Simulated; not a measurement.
```sh
dft run in.yaml --threads 4 --pin off --events-out ev --progress --plain --max-ram 66560MiB --backend cpu
```

```yaml
crystal:
  periodic: [false, false, false]
  atoms:
    - {symbol: Al, position_ang: [-1.537825, -0.246258, 0.788748]}
    - {symbol: O, position_ang: [-0.083294, -0.554984, -0.509093]}
    - {symbol: Si, position_ang: [0.571798, 0.343022, -1.788571]}
    - {symbol: Cl, position_ang: [-1.763067, 1.890332, 0.730524]}
    - {symbol: H, position_ang: [0.391144, -0.747192, 0.423454]}
    - {symbol: N, position_ang: [-0.059660, -0.755195, 1.892415]}
    - {symbol: H, position_ang: [1.335690, 1.508937, -1.263465]}
    - {symbol: H, position_ang: [-0.568148, 0.784956, -2.633860]}
    - {symbol: H, position_ang: [1.482577, -0.545542, -2.563816]}
    - {symbol: H, position_ang: [0.319612, -0.044212, 2.517772]}
    - {symbol: H, position_ang: [-0.088825, -1.633763, 2.406091]}
basis:
  gaussian: {orbitals: def2-SVP}
magnetization: {spin_polarized: true, initial_magnetization: 1}
hamiltonian: {xc: pbe0, dispersion: d4}
phonons: {}
scf: {lower_state_search: off}
```

Geometry: start.

Work out the structure from the coordinates.

It has 11 atoms: 1 aluminium, 1 chlorine, 6 hydrogen, 1 nitrogen, 1 oxygen and 1 silicon (AlClH₆NOSi). It is an open-shell species. Coordination, clear cases only: 1 Al trigonal pyramidal; 1 O trigonal pyramidal; 1 Si tetrahedral.

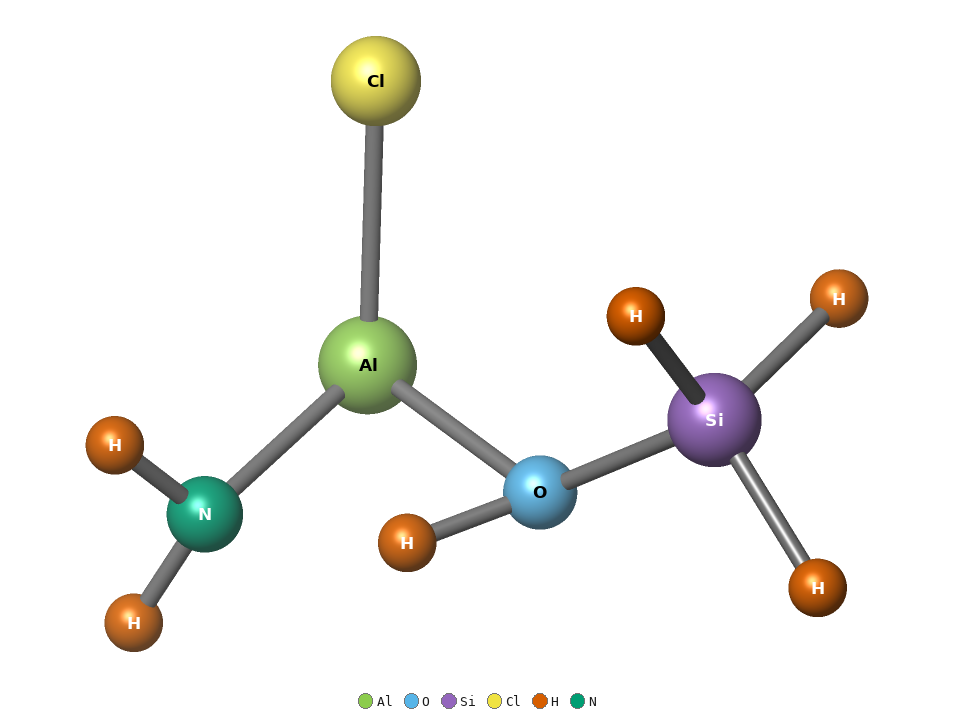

The PBE0-D4/def2-SVP run behind this (11 atoms in its input) took 90 s on 4 threads of AMD EPYC 7R13. The host was shared, and the program was a development build.
